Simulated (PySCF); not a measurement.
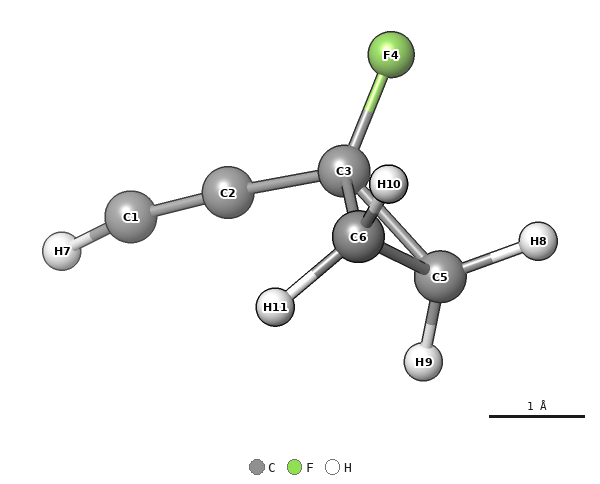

The input geometry (ball-and-stick view, seen at a tilt; atoms are numbered from 1 in the order of the input). Bond lengths as drawn: C–C 1.19 to 1.53 Å, C–F 1.33 Å and C–H 1.03 to 1.16 Å.

NMR shielding calculation, with input and output: C5H5F

System: C5H5F, SMILES C#CC1(F)CC1.
Method: GIAO PBE0/pcSseg-1 NMR shielding, non-relativistic, gas phase (PySCF 2.14.0).

The geometry comes from this level: GFN2-xTB, normal-mode sample at 600 K. It belongs to a series of runs on one base structure; here: normal-mode sample 4 at 600 K. Figures and captions count atoms from 1; the log counts them from 0 in places.

**Input file**
```
{"job": {"kind": "nmr", "xc": "PBE0", "basis": "pcSseg-1"}, "charge": 0, "multiplicity": 1}
C      2.172452     1.087469    -0.622600
C      1.211660     0.668183    -0.051635
C      0.016939     0.144150     0.545614
F     -0.171066     0.447864     1.831465
C     -0.607953    -1.169051     0.070754
C     -1.221629     0.119341    -0.326397
H      3.212519     1.138567    -1.064462
H     -1.266374    -1.650708     0.839743
H     -0.080017    -1.719616    -0.626987
H     -2.115604     0.497166     0.058582
H     -0.821795     0.355341    -1.385047
```

The first line tells a small driver script what to run in PySCF; the rest is the geometry in Å.

Run on 1 CPU thread, shared host.

Command:
```bash
OMP_NUM_THREADS=1 python <driver script> task.json out
```

**What the program printed**
```
coarse grid: 9616 points
cycle   1  E = -292.7799637495  dE =  9.842e-01  |g| = 5.454e-01  |ddm| = 3.097e+00
cycle   2  E = -292.7635791194  dE =  1.638e-02  |g| = 6.616e-01  |ddm| = 1.129e+00
cycle   3  E = -292.8369378001  dE = -7.336e-02  |g| = 1.013e-01  |ddm| = 5.954e-01
cycle   4  E = -292.8385620515  dE = -1.624e-03  |g| = 5.676e-02  |ddm| = 1.273e-01
cycle   5  E = -292.8392922964  dE = -7.302e-04  |g| = 1.669e-02  |ddm| = 4.248e-02
cycle   6  E = -292.8393548237  dE = -6.253e-05  |g| = 2.862e-03  |ddm| = 1.571e-02
cycle   7  E = -292.8393563867  dE = -1.563e-06  |g| = 1.060e-03  |ddm| = 3.761e-03
final grid: 94504 points
cycle   8  E = -292.8829722374  dE = -3.099e-05  |g| = 6.533e-03  |ddm| = 3.105e-02
cycle   9  E = -292.8829655879  dE =  6.650e-06  |g| = 9.040e-03  |ddm| = 1.309e-02
cycle  10  E = -292.8829815751  dE = -1.599e-05  |g| = 1.113e-03  |ddm| = 7.564e-03
cycle  11  E = -292.8829817932  dE = -2.182e-07  |g| = 4.875e-04  |ddm| = 1.088e-03
cycle  12  E = -292.8829818467  dE = -5.347e-08  |g| = 1.491e-04  |ddm| = 4.548e-04
cycle  13  E = -292.8829818516  dE = -4.892e-09  |g| = 2.019e-05  |ddm| = 1.389e-04
cycle  14  E = -292.8829818517  dE = -7.611e-11  |g| = 7.801e-06  |ddm| = 2.415e-05
```

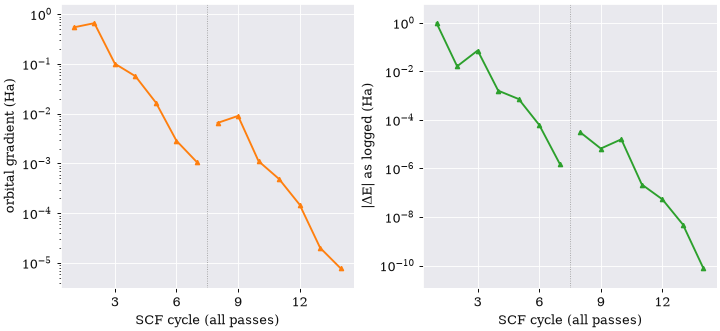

Convergence of the self-consistent field: orbital gradient and size of the energy change against the SCF cycle. The dotted line marks the change from a coarse to the final integration grid. The first 7 cycles use a coarse grid, the final grid takes over at cycle 8, and the field converges after 14 cycles in all.

```
converged SCF energy = -292.8829818517

GIAO shielding tensors (ppm)
atom      isotropic    diamagn.    paramagn.     s11        s22        s33       span
  0 C      104.191     264.466    -160.275     25.669     50.932    235.973    210.304
  1 C       92.498     261.171    -168.672    -16.678     -0.337    294.510    311.187
  2 C      121.815     240.326    -118.511     68.888     89.439    207.117    138.230
  3 F      407.089     471.450     -64.360    333.217    393.884    494.166    160.949
  4 C      166.026     252.590     -86.564    127.609    172.836    197.632     70.024
  5 C      160.959     254.975     -94.016    122.781    170.954    189.143     66.362
  6 H       27.026      29.790      -2.764     22.657     22.895     35.527     12.870
  7 H       29.259      28.484       0.775     24.294     26.171     37.313     13.019
  8 H       31.586      31.761      -0.175     26.382     28.447     39.929     13.547
  9 H       30.554      31.435      -0.881     26.500     27.388     37.773     11.273
 10 H       29.127      28.814       0.313     23.505     26.547     37.329     13.823
```

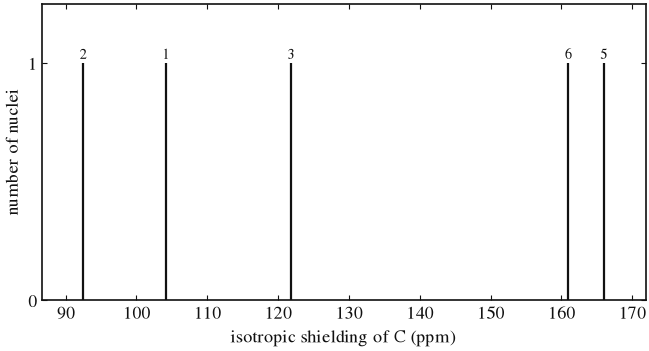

Isotropic shieldings of the carbon nuclei in this fixed geometry, labelled by atom number; shielding grows to the right, so chemical shift grows to the left. The least shielded is C2 (92.5 ppm), the most shielded C5 (166.0 ppm).

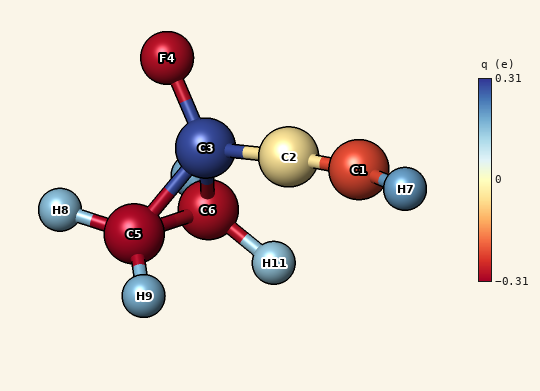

IAO charges, as the colour of each atom (ball-and-stick view, seen at an oblique angle; atoms are numbered from 1 in the order of the input). By element: C −0.30 to +0.29, F −0.29 and H +0.14 to +0.20 e.

**Key numbers**

```csv
quantity,value
outcome,converged
total energy,−292.882982 hartree
HOMO,−7.35 eV
LUMO,0.38 eV
dipole moment,1.86 D
"isotropic shielding, C",92.5 to 166.0 ppm
"isotropic shielding, F",407.1 ppm
"isotropic shielding, H",27.0 to 31.6 ppm
wall time,17 s
peak memory,0.57 GiB
```

Hardware: one thread of Arm Neoverse N1. The machine was shared with other jobs.
